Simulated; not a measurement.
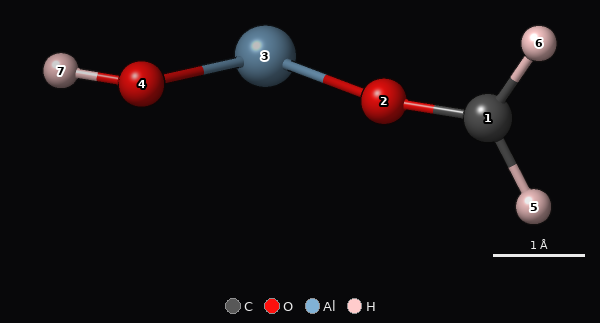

*The structure as given in the input (ball-and-stick view, seen at a tilt; atoms are numbered from 1 in the order of the input). Sticks mark near contacts.*

**Run report: CH$_{3}$AlO$_{2}$, single-point calculation**

System: CH$_{3}$AlO$_{2}$.
Method: MP2/def2-SVP, RHF.

The geometry was optimised with r2SCAN/def2-SVP.

The input:
```yaml
basis:
  gaussian: {orbitals: def2-SVP}
crystal:
  periodic: [false, false, false]
  atoms:
    - {symbol: C, position_ang: [0.157974, 1.184455, -0.730181]}
    - {symbol: O, position_ang: [-0.086757, 0.080607, -0.221245]}
    - {symbol: Al, position_ang: [-0.813331, -1.708174, -0.188809]}
    - {symbol: O, position_ang: [-0.278636, -2.043328, 1.428008]}
    - {symbol: H, position_ang: [1.077283, 1.341149, -1.325227]}
    - {symbol: H, position_ang: [-0.562118, 2.019603, -0.642017]}
    - {symbol: H, position_ang: [-0.472515, -2.902713, 1.816270]}
correlation: {method: mp2, frozen_orbitals: {Al: 5, C: 1, H: 0, O: 1}}
```

Launch command:
```bash
dft run input.yaml --threads 1 --pin off --max-ram 3480MiB --events-out events.jsonl --progress --plain --runs-dir runs
```

The program's output:
```
Functional definition: HF
  name "HF"
  exchange = exact_x
  correlation = 0
719 factors; integrals over basis functions are off by at most 1.1e-3 eV
mean field evaluation 1: about -11724.0055 eV, gradient 4.7e1 eV
mean field evaluation 2: about -11724.0117 eV, gradient 4.7e1 eV
mean field evaluation 4: about -11728.8357 eV, gradient 3.1e0 eV
mean field evaluation 8: about -11728.8854 eV, gradient 1.6e-1 eV
mean field -11728.88555661 eV, -431.0285940811 hartree, gradient 3.2e-6 eV, S^2 0.000000; 0 other end points of the search recorded, 0 dependent functions left out
8 core orbitals not correlated: weight in the atoms' cores, before any rotation towards them, 1.000 or more for the frozen orbitals, at most 0.000 for the correlated occupied ones
reference -11728.88555661 eV, -431.0285940811 hartree; 11, 11 occupied and 56, 56 virtual orbitals, 719 factors
second order -15.20009510 eV of doubles, -0.00000000 eV of singles
Total energy: -11744.08565171 eV, -431.5871872731 hartree
```

Results in brief:

| quantity | value |
| --- | --- |
| outcome | converged |
| total energy | −431.587187 hartree |
| SCF energy | −431.028594 hartree |
| MP2 energy | −431.587187 hartree |
| correlation energy | −0.558593 hartree |
| basis functions | 75 |
| SCF solution under orbital rotations | stable |
| hardware | 1 thread of Arm Neoverse V1, 24 GiB of memory available, shared host |
| wall time | 0.73 s |
| peak memory | 0.1 GiB |
